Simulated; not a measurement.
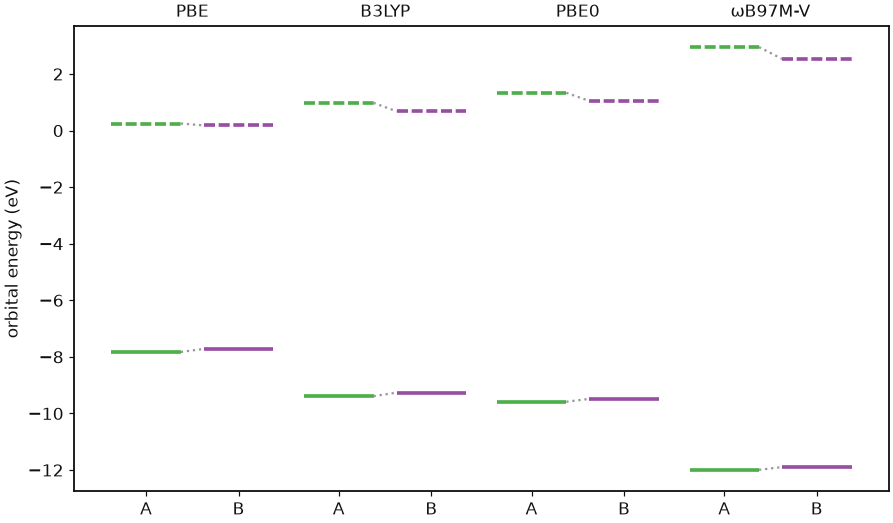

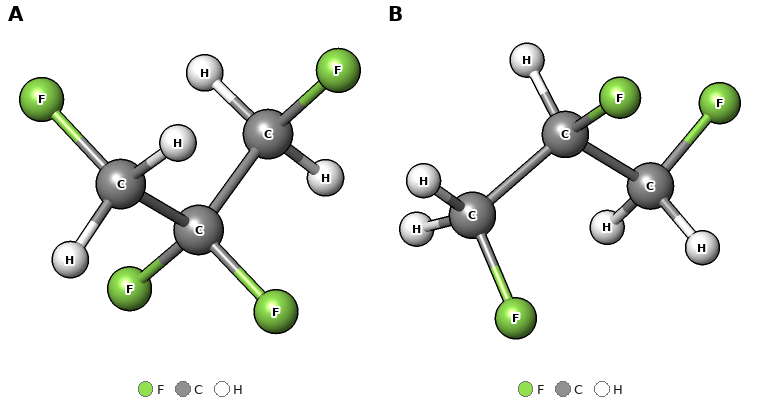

One change: A, C₃H₄F₄ (SMILES FCC(F)(F)CF), becomes B, C₃H₅F₃ (SMILES FCC(F)CF). F on C is replaced by H. HOMO (solid) and LUMO (dashed) computed in def2-TZVPP at PBE0-D4/def2-TZVP geometries, both minima by their frequencies, gas phase. Empty levels above zero depend strongly on the basis.

**What does the change do to HOMO and LUMO?**

PBE: the HOMO rises by 0.11 eV, the LUMO falls by 0.07 eV, and the separation goes from 8.08 to 7.90 eV. B3LYP: the HOMO rises by 0.13 eV, the LUMO falls by 0.30 eV, and the separation goes from 10.37 to 9.94 eV. PBE0: the HOMO rises by 0.10 eV, the LUMO falls by 0.29 eV, and the separation goes from 10.92 to 10.53 eV. ωB97M-V: the HOMO rises by 0.10 eV, the LUMO falls by 0.42 eV, and the separation goes from 14.94 to 14.43 eV.

**Do the functionals agree on the effect?**

They agree on the direction for both levels; the HOMO shift lies between 0.10 and 0.13 eV and the LUMO shift between −0.42 and −0.07 eV, while the separations themselves differ by up to 6.9 eV between functionals.

Caveats: one conformer of each flexible molecule.
